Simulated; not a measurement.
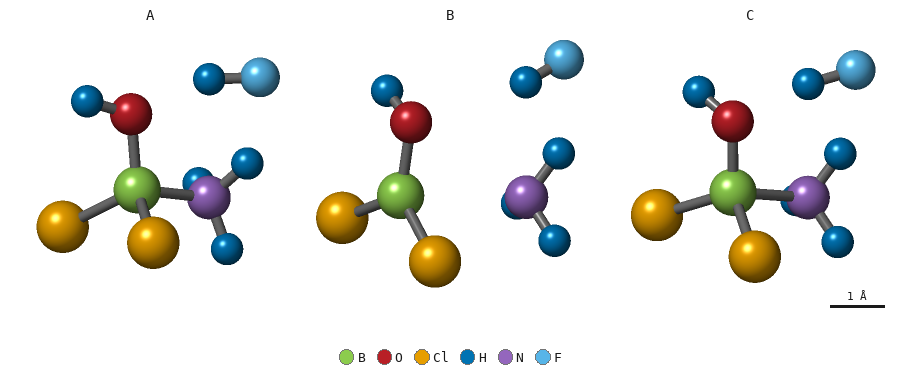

3 geometries from one relaxation of BNH5OCl2F, in shuffled order. Style: ball-and-stick. Shown at a tilt.

The run was meant to prepare an end point of a later path (reaction) calculation, from a guessed geometry; whether the relaxed structure still is that end point isn't judged here.

Computed with an electronic-structure code, RKS BHLYP/def2-SVP. (no spin polarisation; force threshold 0.03 eV/Å; at most 50 steps)

> Order the frames from highest to lowest energy.

B, C, A. They are steps 0, 4, 15, at +114.2 kJ/mol, +24.1 kJ/mol relative to the last. The largest move after the best rigid fit is that of the B atom, 0.84 Å. Largest moves by element: B 0.84 Å, O 0.74 Å, H 0.59 Å, Cl 0.49 Å, N 0.41 Å, F 0.35 Å. Among the contacts that change: B–N 2.843 → 1.601 Å, B–Cl 1.747 → 1.848 Å, F–H 0.906 → 0.945 Å, H–N 1.015 → 1.025 Å. New bonds form, among them: B–N (2.84 → 1.60 Å). Among the angles between lasting bonds that change: Cl–B–Cl 121.3° → 112.3°, O–B–Cl 120.0° → 113.2°, O–B–Cl 117.8° → 113.9°. The energy falls by 114.2 kJ/mol in 14 accepted moves (15 points after the start). The largest force component goes from 2.1 to 0.015 eV/Å. The line search rejected the trial step at point 5 of the run, counted from 0. The run took 49 s on 2 threads of AMD EPYC 7R13 Processor (Zen 3), on a shared host, peak memory 0.3 GiB.
